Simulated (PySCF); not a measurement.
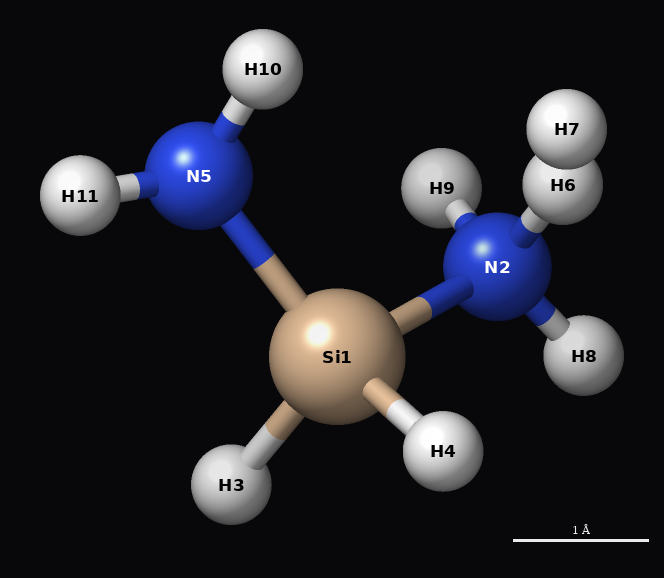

Source: calculation with PySCF.

Atoms carry their numbers in the input. Geometry: start.

Give these bond angles: N2–Si1–H3, N2–Si1–H4, N2–Si1–N5, H3–Si1–N5, H4–Si1–N5, Si1–N2–H6, Si1–N2–H8, Si1–N2–H9, Si1–N5–H10, Si1–N5–H11.

```tsv
angle	degrees
N2–Si1–H3	102.5
N2–Si1–H4	106.6
N2–Si1–N5	101.0
H3–Si1–N5	104.9
H4–Si1–N5	128.6
Si1–N2–H6	90.9
Si1–N2–H8	116.9
Si1–N2–H9	114.9
Si1–N5–H10	112.6
Si1–N5–H11	118.2
```

The PBE0-D4/def2-SVP run behind this (11 atoms in its input) took 93 s (wall time) on 4 threads of Arm Neoverse V1. The host was shared, so the time is rough.
